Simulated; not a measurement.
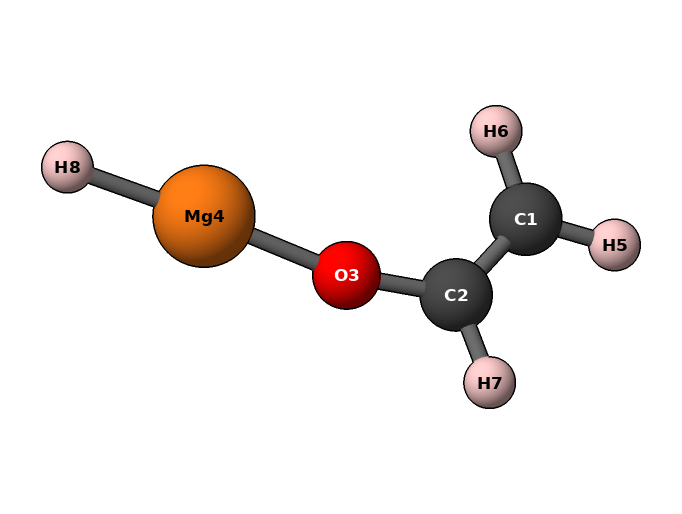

The questions are on Mulliken charges. Computed geometry: PBE0-D4/def2-TZVP optimisation. No frequency run is at hand to confirm it as a minimum. Method: RKS PBE0-D4/def2-TZVP.

> Which atom carries the highest charge (most positive or least negative)?

Mg4 (0.66 e).

> And the lowest?

O3 (−0.60 e).

Give the Mulliken charges atom by atom.

| atom | value (e) |
| --- | --- |
| C1 | −0.37 |
| C2 | 0.11 |
| O3 | −0.60 |
| Mg4 | 0.66 |
| H5 | 0.12 |
| H6 | 0.11 |
| H7 | 0.09 |
| H8 | −0.13 |

Mulliken values depend strongly on the basis set and can even reverse the polarity of a bond.

A run of the PBE0-D4/def2-TZVP calculation behind this (8 atoms in its input) took 59 s on 2 threads of AMD EPYC 7571. The host was shared, so the time is rough. The program was a development build.
